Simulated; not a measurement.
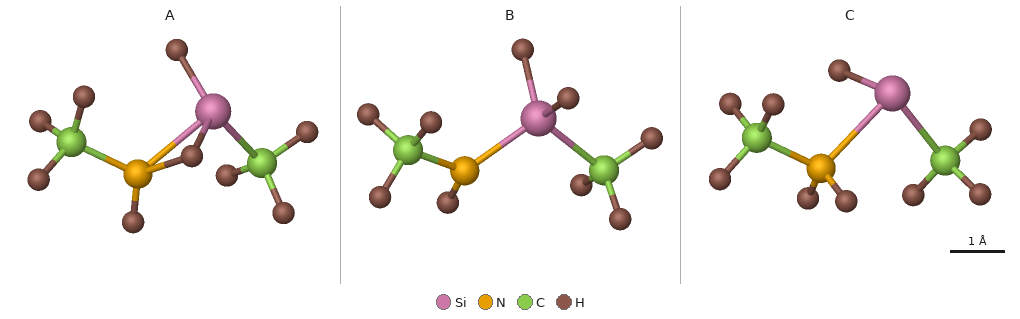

Three geometries of C₂H₉NSi: a saddle point and the two minima that it joins, in shuffled order. A ball-and-stick model, seen at a tilt. Sticks join atoms that are closer than about 1.2 times the sum of their covalent radii (a little more with hydrogen).

Stationary points at PBE0-D4/def2-TZVP, single-point energies with CCSD(T)/CBS, SPW92 (LDA), r2SCAN-D4, PBE-QIDH, wB97X-V, r2SCAN0-D4 (def2-TZVPP where no basis is named). The energies are electronic, without zero-point or thermal terms, and both ends are the minima reached downhill from the saddle, with any fragments still in contact. CCSD(T)/CBS stands for a frozen-core estimate: MP2 correlation extrapolated from def2-TZVPP and def2-QZVPP, CCSD(T) minus MP2 from the smaller set.

Question: Which frame is the transition state, what reaction does it lead through, and what barrier is to be expected?

Answer: Frame A is the saddle point. From B over the saddle to C, a bond forms: H–N (2.58 → 1.37 → 1.02 Å). A bond breaks: H–Si (1.49 → 1.62 → 2.51 Å). Bonds that stay but change much: N–Si (1.72 → 1.89 → 2.02 Å). The saddle has one imaginary mode, 1551i cm⁻¹. With CCSD(T)/CBS the barrier is 72.9 kcal/mol from B and 35.0 kcal/mol from C, and C lies 37.9 kcal/mol above B.

```tsv
level	barrier from B (kcal/mol)	barrier from C (kcal/mol)	C less B (kcal/mol)
CCSD(T)/CBS	72.9	35.0	37.9
SPW92 (LDA)	58.9	25.0	33.8
r2SCAN-D4	68.1	29.3	38.8
PBE-QIDH	74.0	34.8	39.2
wB97X-V	74.6	35.3	39.3
r2SCAN0-D4	72.6	33.0	39.6
```

Against CCSD(T)/CBS, r2SCAN0-D4 comes closest on the barrier from B (−0.3 kcal/mol) and SPW92 (LDA) misses most (−14.0 kcal/mol).

Run times: 18 of the runs behind this (inputs of 13 atoms) took 1.2 s to 2.3 min of wall time each (median 4.2 s), on 4 threads of Arm Neoverse V2. For example: r2SCAN-D4/def2-TZVPP (3 runs), 3.5 to 4 s each; r2SCAN0-D4/def2-TZVPP (3 runs), 3.5 to 4.2 s each; wB97X-V/def2-TZVPP (3 runs), 6 to 7 s each; PBE0-D4/def2-TZVP vibrational analysis (3 runs), 2.1 to 2.3 min each. This isn't a like-for-like benchmark. The hosts were shared, so the times are rough. The program was a development build.
